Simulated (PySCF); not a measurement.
# C₄H₁₁AsGe: NMR shifts, electronic excitations and K edges in gas and solvents

Aim: compute the NMR shifts, electronic excitations and K edges of C₄H₁₁AsGe (`C=[CH][Ge@@H]([CH3])[AsH]C`), and see what a dielectric continuum does where one was used.

Programs: PySCF 2.14.0, with density-fitted response routines of our own. Each step states its level of theory. These are calculated values for one molecule, in the gas phase or a continuum, unless marked as measured. Atoms count from 0, in the outputs and in this text.

### 1 The starting structure

17 atoms, charge 0, multiplicity 1; geometry from: GFN2-xTB. The atoms were then displaced at random by about 0.01 Å, so the start is not that level's minimum.

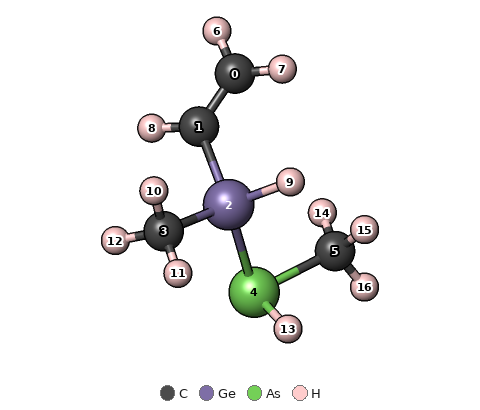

As it starts; carbon dark grey, germanium purple, arsenic green, hydrogen pink, atoms numbered; sticks join atoms by distance.

### 2 Geometry optimisation at PBE0-D3(BJ)/def2-SVP

What the job is given:

```
{"job": {"xc": "PBE0", "basis": "def2-SVP", "d3": "d3bj", "grid": 1, "shake": 0.01, "kind": "geom"}, "charge": 0, "multiplicity": 1}
C     -1.424720     1.140470     1.834900
C     -1.445470     0.816720     0.552350
Ge    -0.319570    -0.584600    -0.218750
C     -1.417400    -1.820600    -1.254990
As     1.490050     0.360060    -1.549830
C      2.521230     1.043130     0.007300
H     -2.054970     1.958510     2.222590
H     -0.807910     0.657880     2.543520
H     -2.078470     1.368030    -0.117210
H      0.229560    -1.353670     1.017930
H     -2.223900    -2.271860    -0.613670
H     -0.852250    -2.619410    -1.685140
H     -1.970570    -1.273550    -2.067140
H      2.176260    -0.968160    -1.575380
H      2.057820     1.943570     0.376170
H      2.555900     0.331150     0.831100
H      3.547890     1.284170    -0.293570
```

Launch:

```console
OMP_NUM_THREADS=1 python probes_run.py task.json out
```

One launch serves the whole session: the jobs run in the order shown.

The program printed:

```text
step   0  E = -4470.54112257  max force = 0.035576
step   1  E = -4470.54585834  max force = 0.005420
step   2  E = -4470.54628706  max force = 0.001443
step   3  E = -4470.54640074  max force = 0.001709
step   4  E = -4470.54647167  max force = 0.000775
step   5  E = -4470.54649179  max force = 0.000607
step   6  E = -4470.54650243  max force = 0.000573
step   7  E = -4470.54651232  max force = 0.000432
optimisation converged
```

It took 88 s on 1 thread of Intel Xeon 6975P-C, shared host; peak memory 0.79 GiB.

The steps of the relaxation:

```csv
step,energy from step 0 (eV),largest force component (eV/Å)
0,0.0000,1.8294
1,-0.1289,0.2787
2,-0.1405,0.0742
3,-0.1436,0.0879
4,-0.1456,0.0399
5,-0.1461,0.0312
6,-0.1464,0.0295
7,-0.1467,0.0222
```

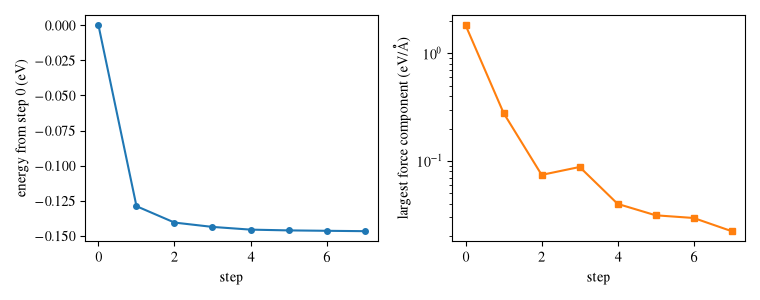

Energy and largest force along the relaxation.

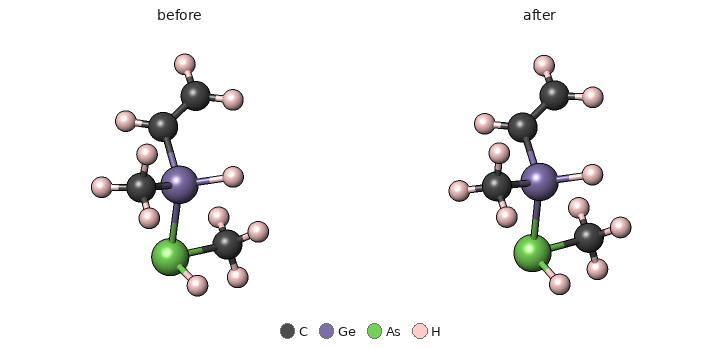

The geometry before (left) and after (right).

Distances of close pairs at the start and the end, largest changes first:

```csv
bond,before (Å),after (Å),change (Å)
C0–H7,1.056,1.097,+0.041
As4–H13,1.495,1.529,+0.034
C3–H11,1.069,1.100,+0.031
C3–H12,1.125,1.100,-0.025
C3–H10,1.125,1.100,-0.025
C1–H8,1.074,1.098,+0.025
C5–H14,1.078,1.100,+0.022
C0–C1,1.323,1.337,+0.014
```

The next job starts from the end point, and lists it.

```csv
at the end point,value
point group (found at 0.08 Å tolerance),C1
"rotational constants (GHz, main isotopes)","2.057, 1.077, 0.791"
dipole moment (D),0.79
```

### 3 Nuclear shieldings: PBE0/pcSseg-1 in chloroform

What the job is given:

```
{"job": {"kind": "nmr", "xc": "PBE0", "basis": "pcSseg-1", "solvent": "chloroform", "pop": true}, "charge": 0, "multiplicity": 1}
C     -1.378164     1.180681     1.803046
C     -1.369373     0.835546     0.511587
Ge    -0.344736    -0.654816    -0.199019
C     -1.451878    -1.784734    -1.346833
As     1.491192     0.317886    -1.456972
C      2.446723     1.012103     0.129961
H     -1.944443     2.043385     2.172897
H     -0.820203     0.611691     2.556624
H     -1.945349     1.444458    -0.198255
H      0.195551    -1.459603     1.008741
H     -2.301886    -2.186144    -0.775578
H     -0.864667    -2.627058    -1.741522
H     -1.840960    -1.202697    -2.194780
H      2.238183    -1.014106    -1.529365
H      1.886442     1.877322     0.512681
H      2.542094     0.266151     0.930421
H      3.447148     1.350361    -0.174458
```

Level: GIAO PBE0/pcSseg-1 NMR shielding, non-relativistic, IEF-PCM chloroform.

The program printed:

```text
coarse grid: 62664 points
cycle   1  E = -4470.6139486564  dE = -1.323e+00  |g| = 1.137e+00  |ddm| = 3.789e+00
cycle   2  E = -4470.5824265281  dE =  3.152e-02  |g| = 1.065e+00  |ddm| = 1.040e+00
cycle   3  E = -4470.7070209015  dE = -1.246e-01  |g| = 1.417e-01  |ddm| = 7.107e-01
cycle   4  E = -4470.7102741321  dE = -3.253e-03  |g| = 2.789e-02  |ddm| = 1.361e-01
cycle   5  E = -4470.7104288268  dE = -1.547e-04  |g| = 6.965e-03  |ddm| = 2.579e-02
cycle   6  E = -4470.7104404504  dE = -1.162e-05  |g| = 1.957e-03  |ddm| = 7.026e-03
cycle   7  E = -4470.7104412569  dE = -8.065e-07  |g| = 8.143e-04  |ddm| = 2.155e-03
final grid: 130040 points
cycle   8  E = -4470.7104165640  dE =  1.904e-07  |g| = 1.317e-03  |ddm| = 2.829e-03
cycle   9  E = -4470.7104157699  dE =  7.941e-07  |g| = 2.196e-03  |ddm| = 2.694e-03
cycle  10  E = -4470.7104170121  dE = -1.242e-06  |g| = 1.163e-04  |ddm| = 1.624e-03
cycle  11  E = -4470.7104170152  dE = -3.191e-09  |g| = 9.838e-06  |ddm| = 1.121e-04
cycle  12  E = -4470.7104170153  dE = -3.001e-11  |g| = 3.811e-06  |ddm| = 1.637e-05
converged SCF energy = -4470.7104170153

GIAO shielding tensors (ppm)
atom      isotropic    diamagn.    paramagn.     s11        s22        s33       span
  0 C       42.125     255.500    -213.374    -83.144     52.807    156.713    239.857
  1 C       37.334     261.303    -223.969    -80.517     26.395    166.125    246.642
  2 Ge    1363.768    2757.415   -1393.647   1340.163   1358.200   1392.940     52.777
  3 C      186.796     251.500     -64.704    182.282    185.112    192.994     10.712
  4 As    1755.092    2877.484   -1122.392   1608.281   1717.210   1939.786    331.505
  5 C      184.375     248.914     -64.539    177.448    182.600    193.076     15.628
  6 H       24.853      28.521      -3.668     21.218     23.867     29.474      8.256
  7 H       25.059      32.102      -7.044     20.500     24.033     30.643     10.143
  8 H       24.714      32.101      -7.387     21.671     23.925     28.546      6.875
  9 H       26.683      31.291      -4.608     21.041     22.033     36.975     15.934
 10 H       30.665      28.931       1.734     25.119     27.361     39.516     14.397
 11 H       30.773      29.310       1.463     25.235     28.353     38.731     13.496
 12 H       30.715      29.771       0.944     25.455     28.366     38.324     12.869
 13 H       28.716      30.672      -1.956     21.777     24.342     40.031     18.254
 14 H       30.644      30.756      -0.112     24.818     28.870     38.244     13.427
 15 H       30.016      30.771      -0.755     23.877     28.241     37.930     14.053
 16 H       30.190      27.842       2.348     23.632     26.828     40.108     16.476
```

Run time: 26 s. Hardware: 1 thread of Intel Xeon 6975P-C, shared host; peak memory 1.1 GiB.

The references, computed at this level on geometries of the same kind, shield at (ppm): 1H TMS 31.25, 13C TMS 185.2, 73Ge GeMe4 1330, 75As AsH3 1914. Their shielding less the atom's gives the shift. The references are single molecules in the same continuum. Shifts against hydride references such as AlH4− lie on their own scale. Atoms listed in one row are averaged.

```csv
atoms,environment,σ (ppm),δ (ppm)
C1,alkene CH,37.3,147.8
C0,terminal =CH2 carbon,42.1,143.0
C5,methyl carbon bonded to As,184.4,0.8
C3,methyl carbon bonded to Ge,186.8,-1.6
H8,hydrogen on an alkene CH,24.71,6.53
H6,hydrogen on a terminal =CH2 carbon,24.85,6.39
H7,hydrogen on a terminal =CH2 carbon,25.06,6.19
H9,"hydrogen on a germanium bonded to 2 C, As",26.68,4.56
H13,"hydrogen on an arsenic bonded to C, Ge",28.72,2.53
"H14, H15, H16",hydrogen on a methyl carbon bonded to As,30.28,0.96
"H10, H11, H12",hydrogen on a methyl carbon bonded to Ge,30.72,0.53
Ge2,"germanium bonded to 2 C, As, H",1364,-34
As4,"arsenic bonded to C, Ge, H",1755,159
```

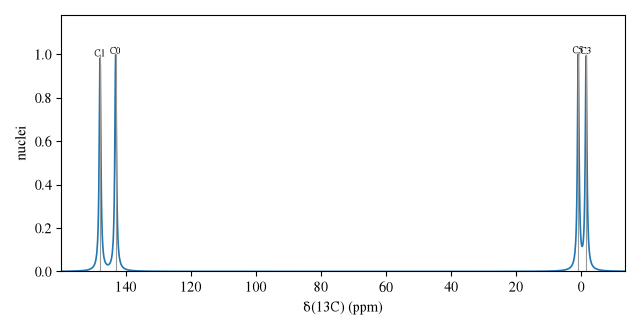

13C lines at the computed shifts, without couplings. Lines are broadened to a width of 0.60 ppm (Lorentzian).

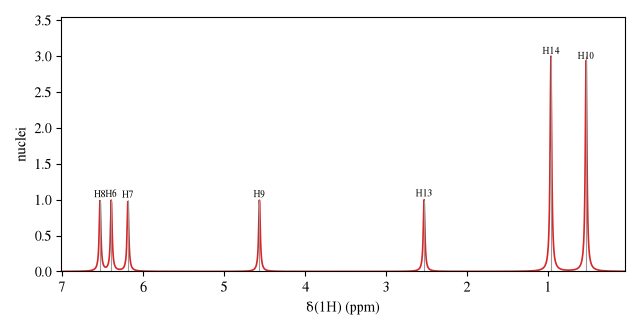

1H lines at the computed shifts, without couplings. Lines are broadened to a width of 0.02 ppm (Lorentzian).

The run also stored atomic charges by several schemes (e):

```csv
atoms,Mulliken,IAO,Hirshfeld,ESP fit
C0,-0.16,-0.29,-0.09,-0.47
C1,-0.51,-0.39,-0.14,-0.15
Ge2,0.54,0.61,0.30,0.58
C3,-0.56,-0.67,-0.20,-0.78
As4,-0.22,0.08,0.04,-0.31
C5,-0.44,-0.59,-0.17,-0.16
```

ESP fit charges:

C0 -0.47; C1 -0.15; Ge2 0.58; C3 -0.78; As4 -0.31; C5 -0.16; H6 0.20; H7 0.19; H8 0.13; H9 -0.12; H10 0.19; H11 0.21; H12 0.20; H13 0.08; H14 0.09; H15 0.03; H16 0.11

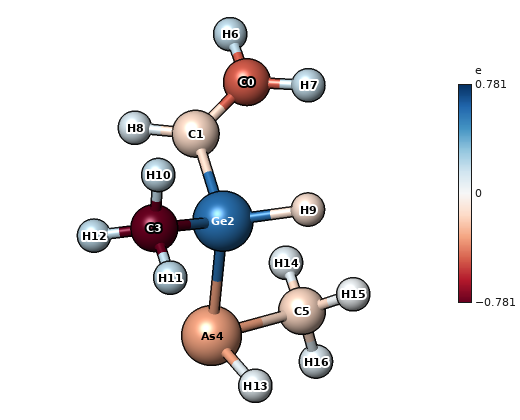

ESP fit charges, as colours on the atoms.

Mayer bond orders: C0–C1 1.95, C1–Ge2 0.88, Ge2–C3 1.03, Ge2–As4 0.95, As4–C5 1.02.

### 4 Nuclear shieldings: PBE0/pcSseg-1 in dimethylsulfoxide

Settings changed since step 3:

```diff
@@ -1,2 +1,2 @@
-{"job": {"kind": "nmr", "xc": "PBE0", "basis": "pcSseg-1", "solvent": "chloroform", "pop": true}, "charge": 0, "multiplicity": 1}
+{"job": {"kind": "nmr", "xc": "PBE0", "basis": "pcSseg-1", "solvent": "dimethylsulfoxide", "pop": false}, "charge": 0, "multiplicity": 1}
 C     -1.378164     1.180681     1.803046
```

Method: GIAO PBE0/pcSseg-1 NMR shielding, non-relativistic, IEF-PCM dimethylsulfoxide.

The program printed:

```text
coarse grid: 62664 points
cycle   1  E = -4470.6153364598  dE = -1.324e+00  |g| = 1.137e+00  |ddm| = 3.790e+00
cycle   2  E = -4470.5848378072  dE =  3.050e-02  |g| = 1.063e+00  |ddm| = 1.037e+00
cycle   3  E = -4470.7083042398  dE = -1.235e-01  |g| = 1.393e-01  |ddm| = 7.037e-01
cycle   4  E = -4470.7113804274  dE = -3.076e-03  |g| = 2.597e-02  |ddm| = 1.306e-01
cycle   5  E = -4470.7115071865  dE = -1.268e-04  |g| = 6.340e-03  |ddm| = 2.300e-02
cycle   6  E = -4470.7115166116  dE = -9.425e-06  |g| = 1.912e-03  |ddm| = 6.648e-03
final grid: 130040 points
cycle   7  E = -4470.7114908429  dE =  1.101e-06  |g| = 2.890e-03  |ddm| = 4.284e-03
cycle   8  E = -4470.7114873753  dE =  3.468e-06  |g| = 4.703e-03  |ddm| = 5.434e-03
cycle   9  E = -4470.7114929527  dE = -5.577e-06  |g| = 2.289e-04  |ddm| = 3.304e-03
cycle  10  E = -4470.7114929659  dE = -1.323e-08  |g| = 4.420e-05  |ddm| = 2.247e-04
cycle  11  E = -4470.7114929663  dE = -3.629e-10  |g| = 3.759e-06  |ddm| = 3.220e-05
converged SCF energy = -4470.7114929663

GIAO shielding tensors (ppm)
atom      isotropic    diamagn.    paramagn.     s11        s22        s33       span
  0 C       41.771     255.627    -213.857    -83.539     51.757    157.094    240.634
  1 C       37.108     261.362    -224.254    -80.726     25.775    166.276    247.002
  2 Ge    1363.208    2757.386   -1394.178   1338.664   1357.302   1393.656     54.992
  3 C      186.942     251.640     -64.697    182.434    185.139    193.254     10.820
  4 As    1757.344    2877.735   -1120.391   1609.422   1720.866   1941.743    332.321
  5 C      184.542     249.001     -64.459    177.685    182.645    193.295     15.609
  6 H       24.804      28.500      -3.696     21.179     23.823     29.411      8.232
  7 H       25.012      32.055      -7.042     20.454     23.991     30.592     10.137
  8 H       24.664      32.084      -7.420     21.638     23.859     28.494      6.856
  9 H       26.690      31.299      -4.609     21.040     22.052     36.978     15.939
 10 H       30.657      28.928       1.730     25.102     27.348     39.522     14.420
 11 H       30.741      29.292       1.449     25.186     28.322     38.715     13.529
 12 H       30.692      29.771       0.921     25.412     28.345     38.318     12.905
 13 H       28.671      30.686      -2.015     21.724     24.264     40.024     18.300
 14 H       30.640      30.772      -0.131     24.804     28.854     38.262     13.458
 15 H       29.992      30.749      -0.757     23.843     28.213     37.922     14.079
 16 H       30.151      27.801       2.350     23.565     26.782     40.106     16.541
```

Run time: 24 s. Hardware: 1 thread of Intel Xeon 6975P-C, shared host; peak memory 1.1 GiB.

In short: δ C1 148.4, C0 143.7, C5 0.9, C3 -1.5, H8 6.58, H6 6.43 ppm.

(Continued in part 2 of 2.)
